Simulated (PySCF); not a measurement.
Excited-state calculation of Si2H5ClO

Si2H5ClO, SMILES O[SiH]([SiH3])Cl, computed with TDDFT (PBE)/cc-pVDZ, RKS (PySCF 2.14.0).

The geometry comes from this level: PBE0-D4/def2-TZVP.

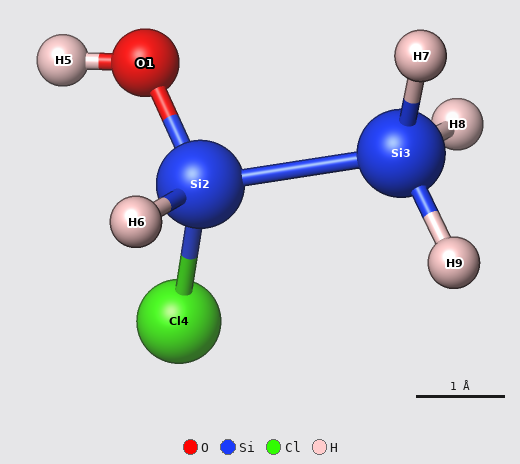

Figure 1. The input geometry (ball-and-stick view, seen at a tilt; atoms are numbered from 1 in the order of the input). Bond lengths as drawn: Cl–Si 2.07 Å, H–O 0.96 Å, H–Si 1.49 Å, O–Si 1.64 Å and Si–Si 2.34 Å.

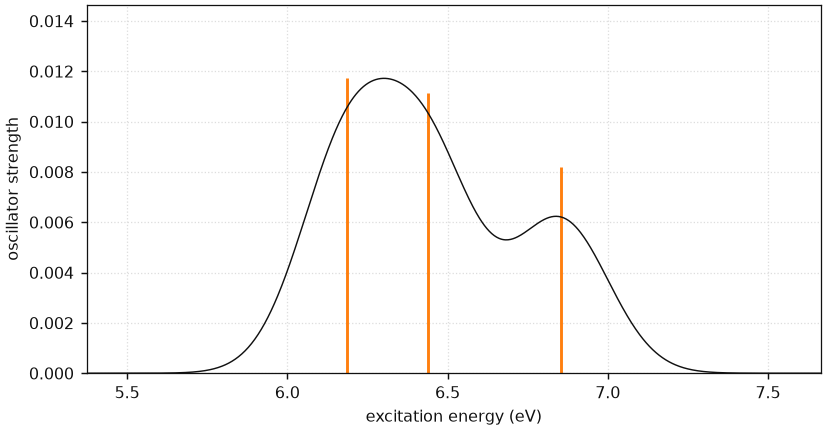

Figure 2. Computed excitations as sticks (degenerate states added up, dark ones marked on the axis), with a Gaussian envelope of 0.35 eV full width at half maximum, scaled to the tallest. Of the 3 states the lowest lies at 6.19 eV (f = 0.012); the strongest line is at 6.19 eV, or 200 nm (f = 0.012).

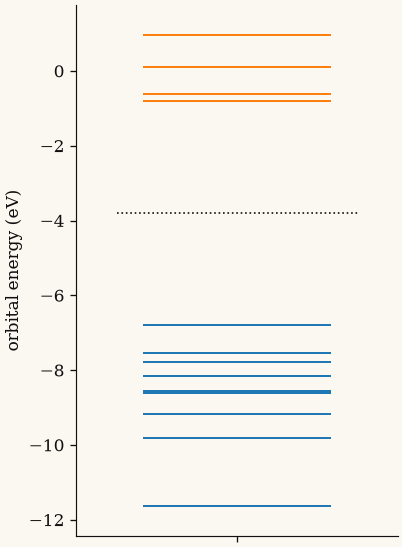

Figure 3. Orbital energies near the frontier; the dotted line parts filled from empty levels, and levels within 0.02 eV of each other stand side by side. Highest filled −6.79 eV, lowest empty −0.81 eV, 5.98 eV apart.

The input and output of the run follow.

## The input (run.py)
```python
# O[SiH]([SiH3])Cl
from pyscf import gto, dft, tdscf

molecule = gto.M(
    atom='''
O      0.516900     0.942100    -1.606400
Si    -0.265600     0.799800    -0.173200
Si     0.351900    -1.250200     0.759300
Cl    -2.313400     0.805800    -0.459000
H      0.374000     1.735000    -2.126800
H     -0.002900     1.975800     0.697100
H      1.819900    -1.291800     0.992500
H     -0.039700    -2.350400    -0.158700
H     -0.352700    -1.412300     2.058200
''',
    max_memory=40,
    verbose=3,
    basis='cc-pvdz',
)

myscf = dft.RKS(molecule)
myscf.xc = 'pbe'
myscf.grids.level = 4
myscf.conv_tol = 1e-08
myscf.max_cycle = 60
myscf.direct_scf_tol = 1e-10
myscf.kernel()

e_tot = myscf.e_tot
print('E(%s) = %.9f' % ('PBE', e_tot))

td = tdscf.TDDFT(myscf)
td.nstates = 3
td.kernel()
td.analyze()
roots = td.e * 27.211386
osc = td.oscillator_strength()
print('state   eV      nm      f')
for i, (w, f) in enumerate(zip(roots, osc), 1):
    print('%3d %9.4f %8.1f %9.5f' % (i, w, 1239.842 / w, f))
```

Run as:
```bash
OMP_NUM_THREADS=1 python run.py
```

## What the program printed
```
converged SCF energy = -1116.91493000008
E(PBE) = -1116.914930000
Excitation energies (eV)
[6.18540635 6.43893909 6.85326788]

** Singlet excitation energies and oscillator strengths **
state   eV      nm      f
  1    6.1854    200.4   0.01172
  2    6.4389    192.6   0.01115
  3    6.8533    180.9   0.00821
```

## Summary

| quantity | value |
| --- | --- |
| outcome | converged |
| total energy | −1116.914930 hartree |
| basis functions | 93 |
| HOMO | −6.79 eV |
| LUMO | −0.81 eV |
| dipole moment | 1.41 D |
| lowest excitation | 6.19 eV |
| hardware | 1 thread of Arm Neoverse V1, 24 GiB of memory available, shared host |
| wall time | 1.9 min |
| peak memory | 0.58 GiB |
